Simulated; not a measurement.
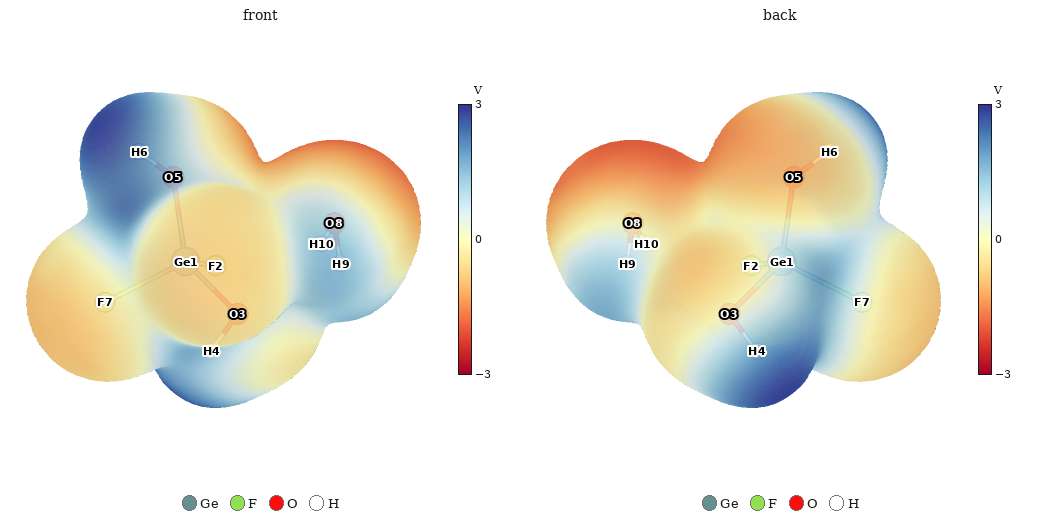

Figure 1: F₂GeH₂O₂···H₂O. The electrostatic potential painted on the density surface at 0.002 e/bohr³, seen from the front and from behind; the colour scale runs from red (negative) to blue (positive).

Not at a stationary point (largest force 0.9 eV/Å).

Computed with RKS B3LYP-D4/def2-SVP.

The calculation's input:

```
crystal:
  periodic: [false, false, false]
  atoms:
    - { symbol: Ge, position_ang: [0.0, 0.0, 0.0] }
    - { symbol: F, position_ang: [0.0, 0.0, 2.03] }
    - { symbol: O, position_ang: [1.6691, 0.0, -0.5894] }
    - { symbol: H, position_ang: [1.9855, -0.9521, -0.7061] }
    - { symbol: O, position_ang: [-0.8337, 1.4443, -0.5894] }
    - { symbol: H, position_ang: [-1.7915, 1.2136, -0.8118] }
    - { symbol: F, position_ang: [-0.7913, -1.3709, -0.5594] }
    - { symbol: O, position_ang: [1.0856, 1.6372, 0.6527] }
    - { symbol: H, position_ang: [1.8625, 1.3234, 1.2167] }
    - { symbol: H, position_ang: [0.6576, 0.9917, 1.7453] }
basis:
  gaussian: { orbitals: def2-SVP }
hamiltonian:
  xc: b3lyp
  dispersion: d4
relax:
  f_tol: 0.15
  max_steps: 25
  restrain:
    - { distance: [0, 7], at: 2.97, k: 30.0 }
    - { distance: [9, 1], at: 2.12, k: 30.0 }
    - { distance: [0, 1], at: 1.68, k: 30.0 }
    - { distance: [9, 7], at: 1.01, k: 30.0 }
output:
  orbitals: {}
```

Command:

```sh
dft run input.yaml --threads 4 --pin off --max-ram 5120MiB --backend cpu --events-out ev --progress --plain --runs-dir out
```

The fields are those of the run's last geometry, not of the input's.

Where is the surface potential most negative and most positive?

The most negative region (about −1.9 V) lies over O8, the most positive (about +2.9 V) over H4 and H6. O8 is a likely acceptor of a hydrogen bond.

Time and hardware: a run of the B3LYP-D4/def2-SVP relaxation behind this (10 atoms in its input) took 30 s (wall time) on 4 threads of Arm Neoverse V1, with a peak memory of 0.34 GiB. The host was shared, so the time is rough. The program was a development build.
